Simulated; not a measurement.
CH7NOSi (SMILES N[SiH2]CO)

Input file:

```
crystal:
  periodic: [false, false, false]
  atoms:
    - {symbol: N, position_ang: [-1.189090, 0.782903, -0.629222]}
    - {symbol: Si, position_ang: [-0.552096, -0.155499, 0.680914]}
    - {symbol: C, position_ang: [1.267885, -0.397391, 0.258710]}
    - {symbol: O, position_ang: [1.403823, -0.723316, -1.115365]}
    - {symbol: H, position_ang: [-2.117102, 0.579827, -0.964597]}
    - {symbol: H, position_ang: [-1.016812, 1.776015, -0.664903]}
    - {symbol: H, position_ang: [-1.298412, -1.440038, 0.656994]}
    - {symbol: H, position_ang: [-0.691287, 0.474280, 2.027592]}
    - {symbol: H, position_ang: [1.846612, 0.504703, 0.513346]}
    - {symbol: H, position_ang: [1.700666, -1.214715, 0.843909]}
    - {symbol: H, position_ang: [0.711113, -0.243671, -1.587076]}
basis:
  gaussian: {orbitals: def2-TZVPP}
hamiltonian: {xc: pbe0, dispersion: d4}
output: {orbitals: {seedname: orbitals}}
```

Run with:

```sh
dft run in.yaml --threads 2 --pin off --events-out ev --progress --plain --max-ram 4352MiB
```

Geometry: PBE0-D4/def2-TZVP.

Method: RKS PBE0-D4/def2-TZVPP.

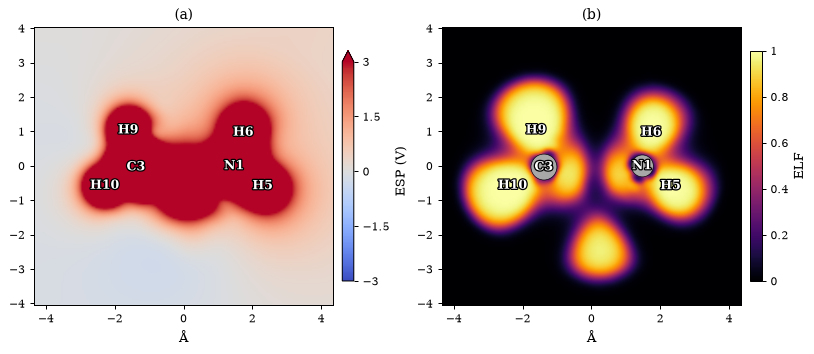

Figure 1. (a) molecular electrostatic potential; (b) electron localisation function on the plane of atoms H5, N1 and H6. Grey discs cover the atomic cores in the ELF map.

> Read the bonding off the picture.

- The section cuts through N, C and H sites.
- N–H (1.01 Å): the ELF climbs to about 1 towards the hydrogen, as it does in any bond to H: an ordinary covalent bond to hydrogen.
- C–H (1.09 Å): the ELF climbs to about 1 towards the hydrogen: a covalent bond by its length.
- The potential has no marked negative region in this plane.

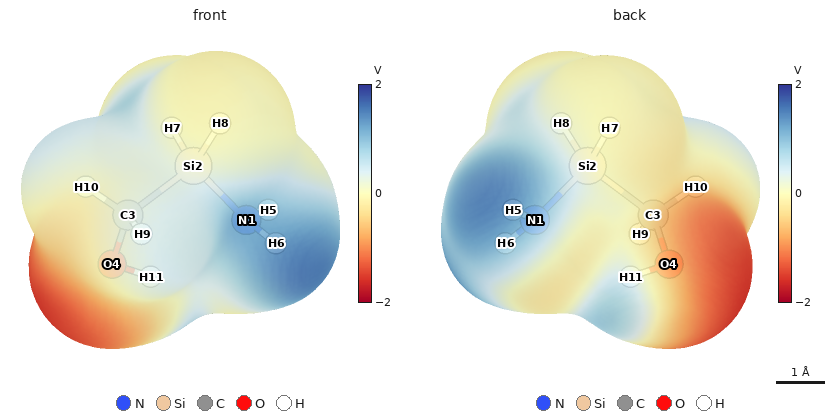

Figure 2. The molecular electrostatic potential painted on the density surface at 0.001 e/bohr³, seen from the front and from behind; the colour scale runs from red (negative) to blue (positive).

> Which sites attract a positive test charge, and which a negative one?

A positive charge is drawn to the negative regions and a negative charge to the positive ones. The most negative region (about −1.5 V, or −35 kcal/mol for a unit charge) lies over O4, the most positive (about +1.6 V, or +37 kcal/mol for a unit charge) over H5 and H6. O4 is a likely acceptor of a hydrogen bond.

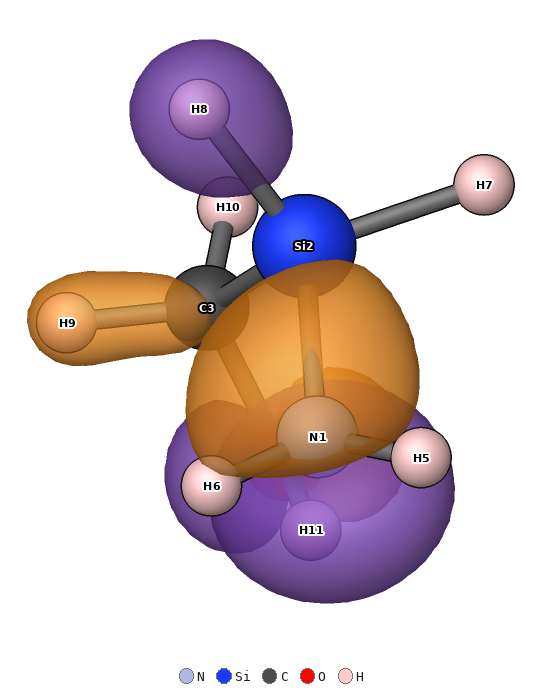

Figure 3. The HOMO−1 at ±0.15 Å⁻³ᐟ² (orange and purple are the two phases), seen at an oblique angle.

> What is the character of this orbital?

It lies mainly on N1 (about 50 %), O4 (about 15 %), Si2 (about 10 %) and H8 (about 5 %). Its energy is −7.95 eV.

Timing: the PBE0-D4/def2-TZVPP single point behind this (11 atoms in its input) needed 4.1 s (wall time) on 2 threads of Arm Neoverse V1. The host was shared, so the time is rough. The program was a development build.
